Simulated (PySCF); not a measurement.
## Electronic structure of C₃H₇OSi (doublet) in real space

The calculation's input:

```
{"job": {"kind": "epr", "basis": "pcH-1"}, "charge": 0, "multiplicity": 2}
C     -1.775397     0.797405     0.704684
C     -0.725253     0.079614     0.168396
C     -0.880945    -1.164391    -0.400003
O      0.491677     0.672498     0.230259
Si     1.986206     0.254403    -0.242717
H     -1.606242     1.764939     1.137676
H     -2.771586     0.400735     0.696885
H     -1.850121    -1.621704    -0.441958
H     -0.044432    -1.697600    -0.808896
H      2.706777     1.438361     0.195378
H      2.428025    -0.971960     0.426543
H      2.042490     0.047015    -1.692276
```

Command:

```sh
OMP_NUM_THREADS=1 python probes_run.py task.json out
```

Geometry: GFN2-xTB.

Level of theory: UKS B3LYP, pcH-1 on C H O Si, non-relativistic, mean-field spin-orbit, GIAO (PySCF).

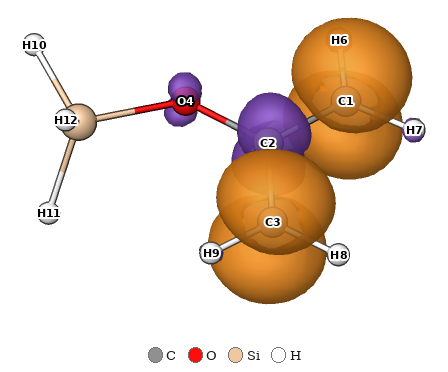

Figure 1. Isosurfaces of the spin density at +0.03 (orange) and −0.03 e/Å³ (purple), seen at a tilt.

Question: Where is the unpaired spin?

Answer: The unpaired spin (1 electron) lies mostly on C1 (about 0.5) and C3 (about 0.4), in electrons by Hirshfeld's partition.

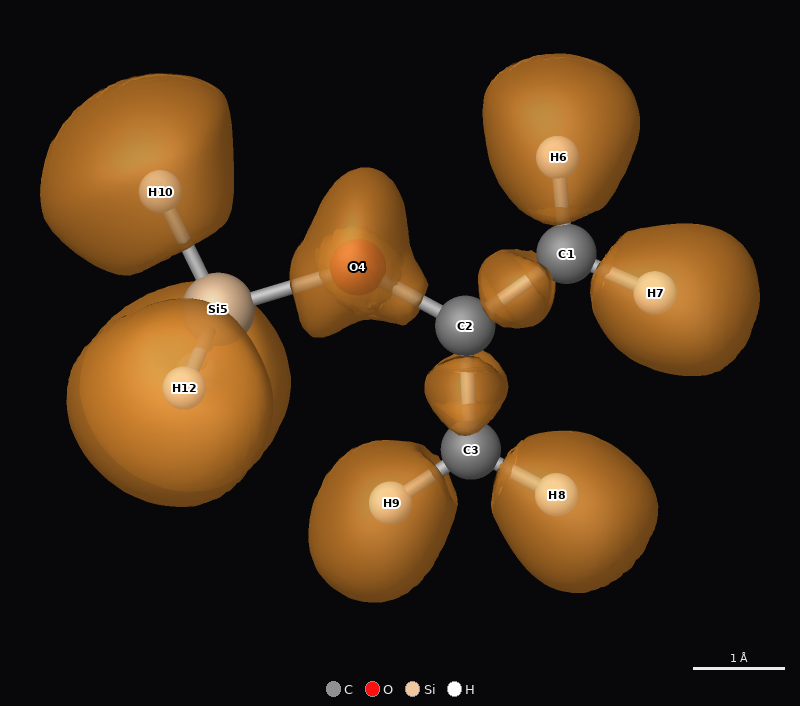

Figure 2. Isosurface of the ELF at 0.75 (orange), seen across its widest extent. Core shells and regions of very low density are left out.

Question: Where are the electrons localised?

Answer: The surface consists of two regions between bonded C–C atoms (shared pairs), seven regions around hydrogen nuclei and one region on O in which the atom's valence shell and bonds are merged.


C–O (1.36 Å): the ELF peaks at about 0.90 between the atoms (a polar covalent bond). C–C (1.38 Å): the ELF peaks at about 0.95 between the atoms, as expected for a covalent bond.

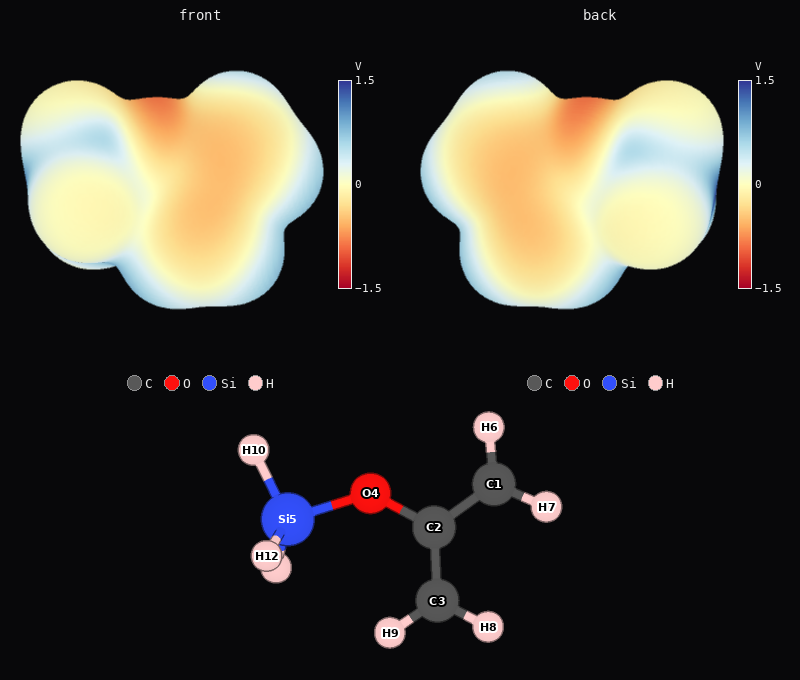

Figure 3. The molecular electrostatic potential painted on the density surface at 0.001 e/bohr³, seen from the front and from behind; the colour scale runs from red (negative) to blue (positive). The bare structure is drawn below in the same view.

Question: Where is the surface potential most negative and most positive?

Answer: The most negative region (about −0.8 V) lies over O4, the most positive (about +1.2 V) over Si5.

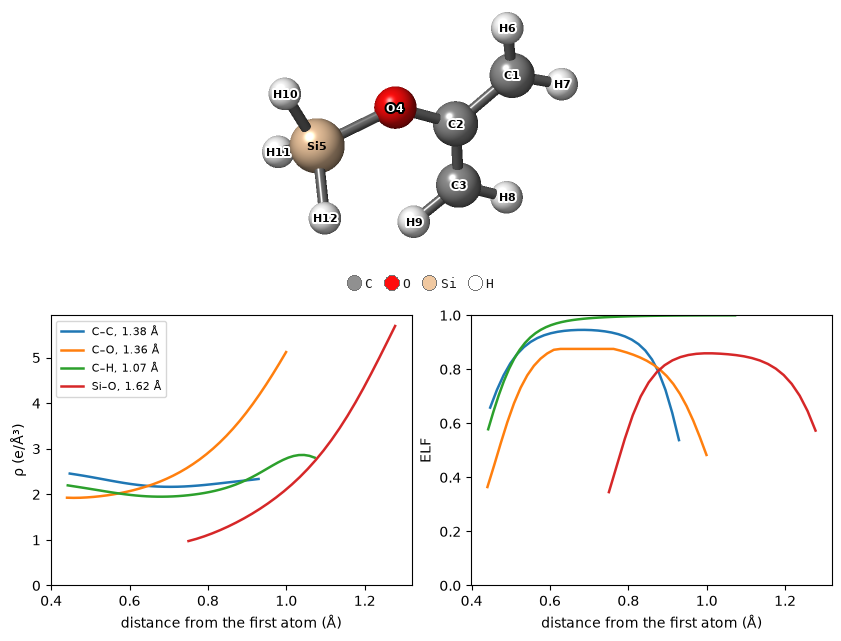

Figure 4. Electron density and electron localisation function along straight lines between neighbouring atoms. The curves leave out the atomic cores. The structure is drawn too.

Question: Compare the contacts.

Answer: C–C (1.38 Å): ρ is about 2.2 e/Å³ halfway; the ELF peaks at about 0.95 between the atoms, as expected for localised, covalent bonding.
C–O (1.36 Å): ρ is about 2.3 e/Å³ halfway, with its minimum of 1.9 e/Å³ about 0.5 Å from C; the ELF peaks at about 0.90 between the atoms (a shared but strongly polarised pair).
C–H (1.07 Å): ρ is about 2.1 e/Å³ halfway; the ELF climbs to about 1 towards the hydrogen, as it does in any bond to H: an ordinary covalent bond to hydrogen.
Si–O (1.62 Å): ρ at the midpoint is about 1.1 e/Å³; the ELF peaks at about 0.85 between the atoms; a polar covalent bond.

The PySCF run behind this (12 atoms in its input) took 30 s of wall time on one thread of Arm Neoverse V1, with a peak memory of 0.79 GiB. The host was shared, so the time is rough.
